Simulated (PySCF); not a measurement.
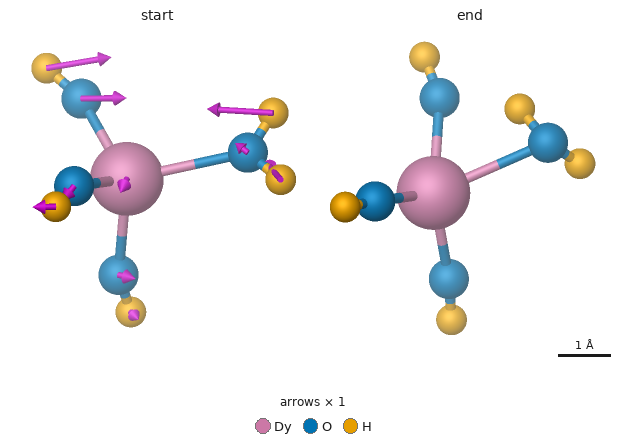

The structure of DyH5O4 before (left) and after (right) a relaxation, at one scale. The purple arrows give the displacements, at their true length.

Style: ball-and-stick. Shown at a tilt.

The calculation used RKS PBE, Dy lcecp-1-SVP with ECP55, O def2-SVP, H def2-SVP; non-relativistic Hamiltonian with scalar-relativistic core potentials; density fitting in PySCF. 

**Summarise the run.**

The relaxation stopped without meeting its thresholds, so the last structure isn't shown to be converged. The largest move after the best rigid fit is that of an H atom, 1.34 Å. By element the largest moves are H 1.34 Å, O 0.97 Å, Dy 0.42 Å. Among the contacts that change: Dy–O 2.154 → 2.054 Å, H–O 0.970 → 1.029 Å, Dy–O 2.154 → 2.142 Å, Dy–O 2.448 → 2.441 Å. Bond angles that change, for instance: Dy–O–H 127.5° → 76.1°, O–Dy–O 109.5° → 66.9°, Dy–O–H 158.7° → 175.7°. After 59 geometry steps the energy has fallen by 58.0 kJ/mol. Largest force component: 1.5 eV/Å at the start, 0.1 eV/Å at the end. Cost: 5.1 min on 2 threads of Arm Neoverse V2, on a shared host, peak memory 1.5 GiB.
